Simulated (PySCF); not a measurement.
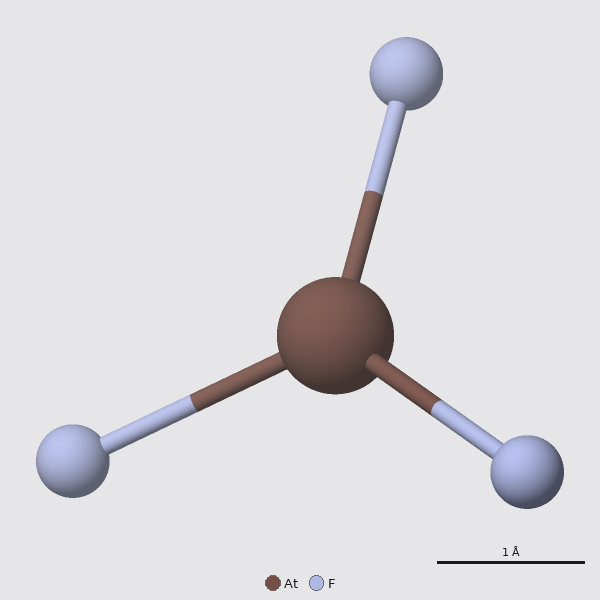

Rendered structure (ball-and-stick style). Every bond is drawn as one stick, whatever its order.

The computed structure is the end point of a PBE0/def2-TZVP with core potentials optimisation.

Description:

It has 4 atoms: 1 astatine and 3 fluorine (AtF3). This geometry has D3h symmetry. All atoms lie on one plane. Coordination: 1 At trigonal planar.

The parts below concern this one geometry. Atoms keep their numbers from picture to picture.

Charges

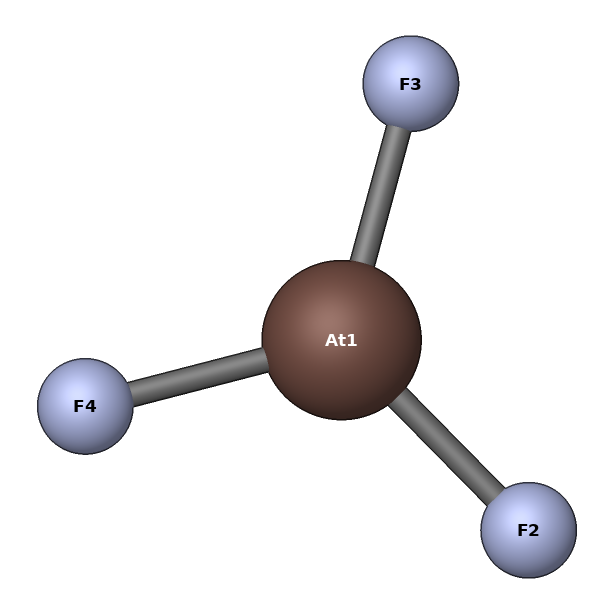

The questions are on Mulliken charges. Properties computed with RKS-based PBE0, At def2-TZVP with ECP60, F def2-TZVP; scalar-relativistic core potentials; density fitting (PySCF 2.14.0).

List the Mulliken charges.

| atom | value (e) |
| --- | --- |
| At1 | 1.26 |
| F2 | −0.42 |
| F3 | −0.42 |
| F4 | −0.42 |

Electronic properties

Properties computed with RKS-based PBE0, At def2-TZVP with ECP60, F def2-TZVP; scalar-relativistic core potentials; density fitting (PySCF 2.14.0).

> Estimate the ideal-gas entropy at 298 K (rigid rotor, harmonic).

320.7 J/(mol K).

> What is the mean static polarisability?

37.3 bohr³.

> What is the HOMO–LUMO gap?

5.16 eV.

> Estimate the harmonic zero-point energy.

12.3 kJ/mol.

Thermal motion

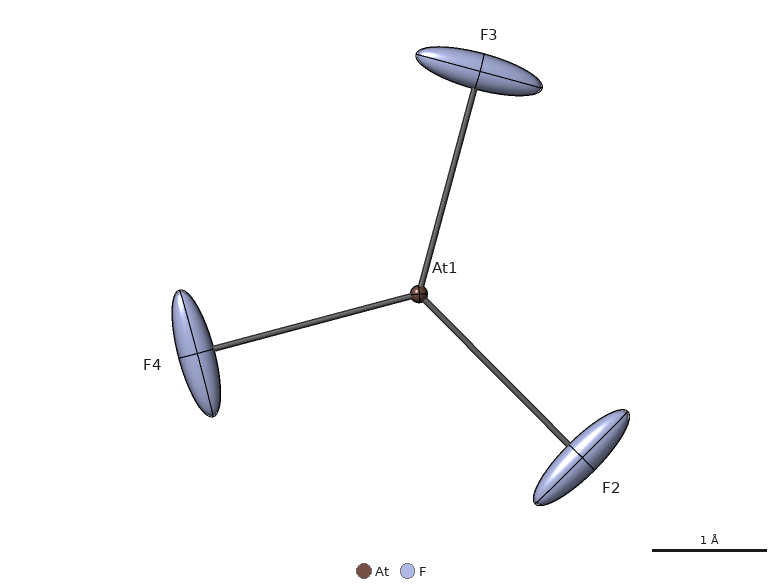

Displacement ellipsoids at the 50 % level, enlarged 1.5 times, from the internal vibrations of the free molecule (harmonic, no overall translation or rotation; no half-axis is drawn under 0.075 Å). Vibrations computed with RKS-based PBE0, At def2-TZVP with ECP60, F def2-TZVP; scalar-relativistic core potentials; density fitting (PySCF 2.14.0). Temperature: 600 K.

> Which atom has the largest mean-square displacement?

F2, F3, F4, with U_eq = 0.0231 Å².

List U_eq and the three principal root-mean-square amplitudes for each kind of atom.

```json
{"atom": "At1", "U_eq (Å²)": "0.00061", "rms amplitudes (Å)": "0.017, 0.028, 0.028"}
{"atom": "F2, F3, F4", "U_eq (Å²)": "0.0231", "rms amplitudes (Å)": "0.063, 0.068, 0.246"}
```

This isn't the lowest structure that the search found: a singlet minimum of C2v symmetry lies 7 kJ/mol lower at the level of the geometry. Mulliken values depend strongly on the basis set and can even reverse the polarity of a bond.

Time and hardware: of two of the runs behind this (PySCF; inputs of 4 atoms), the shorter took 22 s of wall time and the longer 25 s, on 4 threads (processor not recorded).
